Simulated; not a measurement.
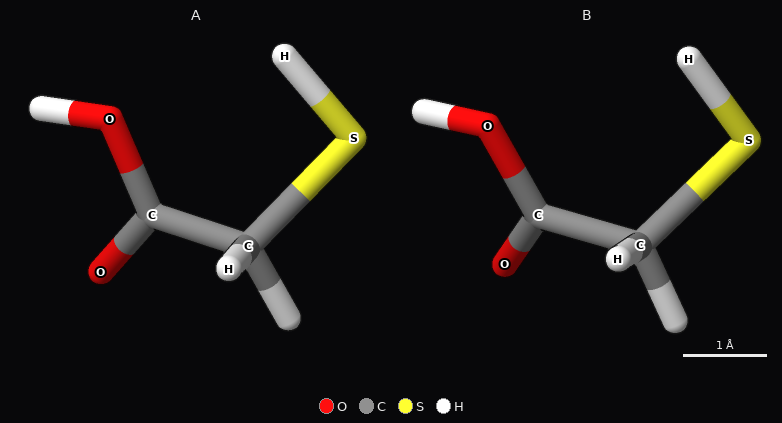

Two geometries of C₂H₄O₂S, drawn at one scale. One is the start of a relaxation, the other its converged end. The picture is a stick view, seen at a tilt.

These are results of RKS PBE/def2-SVP, not measurements. Settings: no spin polarisation; force threshold 0.02 eV/Å; at most 50 steps.

### Which of the two is the end point?

Structure B is the relaxed one. The run was meant to prepare an end point of a later path (hydrogen shift) calculation, from a guessed geometry; whether the relaxed structure still is that end point isn't judged here. Over 12 geometry steps the energy falls by 7.23 kcal/mol. Largest force component: 4.3 eV/Å at the start, 0.018 eV/Å at the end. The largest move after the best rigid fit is that of an O atom, 0.22 Å. Largest moves by element: O 0.22 Å, H 0.18 Å, S 0.14 Å, C 0.07 Å. Some distances before and after: C–C 1.441 → 1.517 Å, C–O 1.286 → 1.214 Å, H–O 1.014 → 0.982 Å, C–H 1.093 → 1.109 Å. Among the angles between lasting bonds that change: O–C–O 120.7° → 123.2°, C–C–H 112.3° → 110.3°.

The PBE/def2-SVP relaxation behind this (9 atoms in its input) needed 14 s on 2 threads of Intel Xeon Platinum 8488C (Sapphire Rapids), with a peak memory of 0.14 GiB. Command: `dft run input.yaml --threads 2 --pin off --max-ram 3072MiB --backend cpu --events-out ev --progress --plain --runs-dir out`. The host was shared with other jobs. The program was a development build.
